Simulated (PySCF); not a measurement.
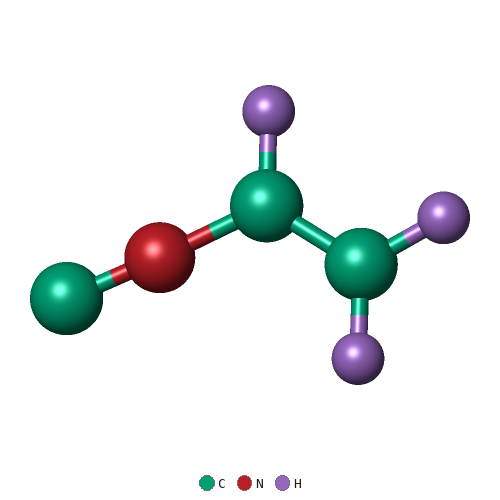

(Drawn from a calculation with PySCF.)

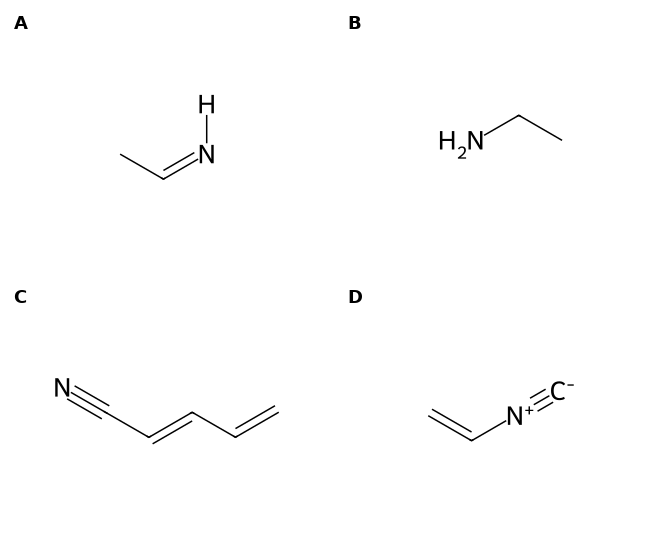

Which structural formula matches the 3D model?

D, `[C-]#[N+]C=C`.

Timing: 4 timed runs behind this (inputs of 7 to 11 atoms) took 5.6 to 31 s of wall time each, on one thread of various AMD EPYC, Arm Neoverse and Intel Xeon processors. The hosts were shared with other jobs, which can slow a run.
